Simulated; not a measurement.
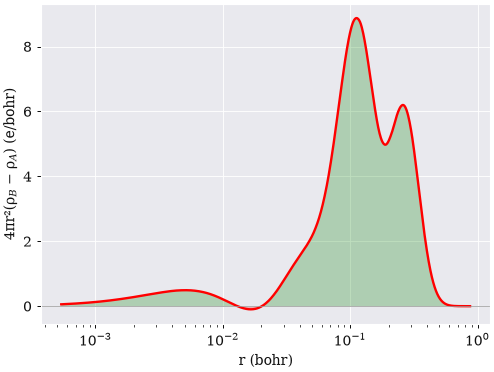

Two charge states of neptunium were computed: Np⁶⁴⁺ in [Ar] 3d10 4s1; Np⁶⁶⁺ in [Ar] 3d9 (open shells shared over both j by 2j + 1). The calculation used the in-house radial solver at this level: Dirac Kohn-Sham, PBE, spin-unpolarised, spherical densities, point nucleus.

The plot shows the radial density of run B less that of run A; on the logarithmic r axis, areas aren't charges.

> Which run is A and which is B? Where does the charge move?

A is Np⁶⁶⁺ in [Ar] 3d9 (open shells shared over both j by 2j + 1); B is Np⁶⁴⁺ in [Ar] 3d10 4s1. B holds 2.0 electrons more than A where the difference is positive (most at r = 0.11 bohr) and hardly less anywhere, a net change of +2. The energy of B less that of A is −12.46 keV.

Two timed runs behind this needed 0.07 s of wall time each, on one thread (processor not recorded).
